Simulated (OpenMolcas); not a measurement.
# CH6B− ([BMeH3]-): MCPF/4-31G

What is the energy difference between two shapes of CH6B− ([BMeH3]-) at MCPF/4-31G? 

The results are computed with OpenMolcas 26.06.

5 further runs of the same task are left out: 5 set aside as unsound or not needed.

**1. The molecule**

The species is CH6B− (8 atoms), meant as a singlet with charge -1. SMILES: `[H][B-]([H])([H])C`. The coordinates come from a GFN2-xTB relaxation.

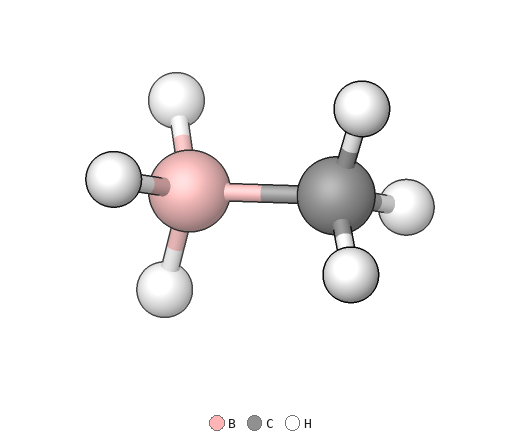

Viewed from a chosen angle; boron pink, carbon grey, hydrogen white.

**2. The energy at MCPF/4-31G**

File run.inp:

```
>>> EXPORT MOLCAS_PRINT=2
&GATEWAY
BasisSet
B.4-31G....
B1 -0.002120 0.003030 -0.820260 angstrom
End of Basis
BasisSet
C.4-31G....
C2 0.002160 -0.002850 0.828840 angstrom
End of Basis
BasisSet
H.4-31G....
H3 -1.010180 0.041900 1.245300 angstrom
H4 0.550190 0.849940 1.244930 angstrom
H5 0.469650 -0.905360 1.238890 angstrom
H6 1.151450 -0.035240 -1.249110 angstrom
H7 -0.546150 1.024230 -1.240270 angstrom
H8 -0.615010 -0.975650 -1.248310 angstrom
End of Basis
&SEWARD
&SCF
Charge
-1
PrOrbitals
1
&MOTRA
Frozen
2
&GUGA
Electrons
14
Spin
1
Inactive
7
Active
0
CIAll
1
&CPF
MCPF
```

Launch:

```console
$ export MOLCAS_MEM=1860
$ pymolcas run.inp > run.log
```

Log:

```text
--- Start Module: gateway ---
[...]
--- Stop Module: gateway /rc=_RC_ALL_IS_WELL_ ---
[...]
      Basis functions           30
[...]
       Convergence after  12 Iterations
[...]
::    Total SCF energy                                -65.9116797405
[...]
      Total spin, S                                     0.0000000000
[...]
      *** WARNING: Default frozen orbitals is overwritten by user input.
      *** Default values:   2
[...]
--- Start Module: guga ---
[...]
--- Stop Module: guga /rc=_RC_ALL_IS_WELL_ ---
--- Start Module: cpf ---
[...]
      Active orbitals                            0       0
[...]
      Spin quantum number                      0.0
[...]
     FINAL MCPF ENERGY          -66.11170392
     FINAL CORRELATION ENERGY   -0.20002418  REFERENCE ENERGY     -65.91167974
[...]
      Total electronic charge=   18.000000
      Total            charge=   -1.000000
[...]
      Dipole Moment (debye):
      Origin of the operator (angstrom)=    0.0001   -0.0000    0.0312
                   X=  8.6558E-03               Y= -1.1243E-02               Z=  3.5887E+00           Total=  3.5887E+00
      Quadrupole Moment (debye*angstrom):
[...]
--- Stop Module: cpf /rc=_RC_ALL_IS_WELL_ ---
[...]
```

It took 1.8 s on 1 thread of Arm Neoverse V2, shared host; peak memory 0.37 GiB.

**3. The distorted shape at the same level**

File run.inp:

```
&GATEWAY
 BasisSet
 B.4-31G....
 B1 -0.136398 0.108362 -0.771714 angstrom
 End of Basis
 BasisSet
 C.4-31G....
 C2 0.082309 -0.008409 0.841983 angstrom
 End of Basis
 BasisSet
 H.4-31G....
 H3 -1.039476 -0.019587 1.294937 angstrom
 H4 0.571468 0.886398 1.341489 angstrom
 H5 0.453240 -0.898212 1.237359 angstrom
 H6 1.198632 -0.072542 -1.188892 angstrom
 H7 -0.544834 1.047896 -1.179659 angstrom
 H8 -0.548422 -0.960381 -1.189579 angstrom
 End of Basis

&SEWARD

&SCF
 Charge
 -1
 PrOrbitals
 1

&MOTRA
 Frozen
 2

&GUGA
 Electrons
 14
 Spin
 1
 Inactive
 7
 Active
 0
 CIAll
 1

&CPF
 MCPF
```

Launch:

```console
$ export MOLCAS_MEM=1860
$ pymolcas run.inp > run.log
```

Log:

```text
--- Start Module: gateway ---
[...]
--- Stop Module: gateway /rc=_RC_ALL_IS_WELL_ ---
[...]
      Basis functions           30
[...]
       Convergence after  12 Iterations
[...]
::    Total SCF energy                                -65.8767477933
[...]
      Total spin, S                                     0.0000000000
[...]
      *** WARNING: Default frozen orbitals is overwritten by user input.
      *** Default values:   2
[...]
--- Start Module: guga ---
[...]
--- Stop Module: guga /rc=_RC_ALL_IS_WELL_ ---
--- Start Module: cpf ---
[...]
      Active orbitals                            0       0
[...]
      Spin quantum number                      0.0
[...]
     FINAL MCPF ENERGY          -66.07972527
     FINAL CORRELATION ENERGY   -0.20297748  REFERENCE ENERGY     -65.87674779
[...]
      Total electronic charge=   18.000000
      Total            charge=   -1.000000
[...]
      Dipole Moment (debye):
      Origin of the operator (angstrom)=   -0.0145    0.0370    0.0663
                   X= -4.5437E-01               Y=  1.3383E-01               Z=  3.4799E+00           Total=  3.5120E+00
      Quadrupole Moment (debye*angstrom):
[...]
--- Stop Module: cpf /rc=_RC_ALL_IS_WELL_ ---
[...]
```

It took 1.8 s on 1 thread of Arm Neoverse V2, shared host; peak memory 0.37 GiB.

**4. What came out**

Level: MCPF/4-31G, 2 core orbitals frozen.

| quantity | value |
| --- | --- |
| first shape: total energy | -66.11170 Eh |
| first shape: HOMO energy (Hartree–Fock orbitals) | -4.56 eV |
| first shape: LUMO energy (Hartree–Fock orbitals) | 12.32 eV |
| first shape: HOMO–LUMO gap (to an unbound level, set by the basis) | 16.87 eV |
| first shape: correlation energy (2 core orbitals frozen) | -200.0 mEh |
| distorted shape: total energy | -66.07973 Eh |
| distorted shape: HOMO energy (Hartree–Fock orbitals) | -3.09 eV |
| distorted shape: LUMO energy (Hartree–Fock orbitals) | 12.10 eV |
| distorted shape: HOMO–LUMO gap (to an unbound level, set by the basis) | 15.19 eV |
| distorted shape: correlation energy (2 core orbitals frozen) | -203.0 mEh |
| energy change with the atoms displaced | 0.870 eV |

In words: With the atoms displaced the energy rises by 0.87 eV (84.0 kJ/mol). The first shape isn't relaxed at this level, so the change isn't measured from a minimum. Mulliken charges (first shape) of the mean-field density run from -0.59 on C2 to +0.32 on B1. Mulliken charges (distorted shape) of the mean-field density run from -0.56 on C2 to +0.33 on B1.
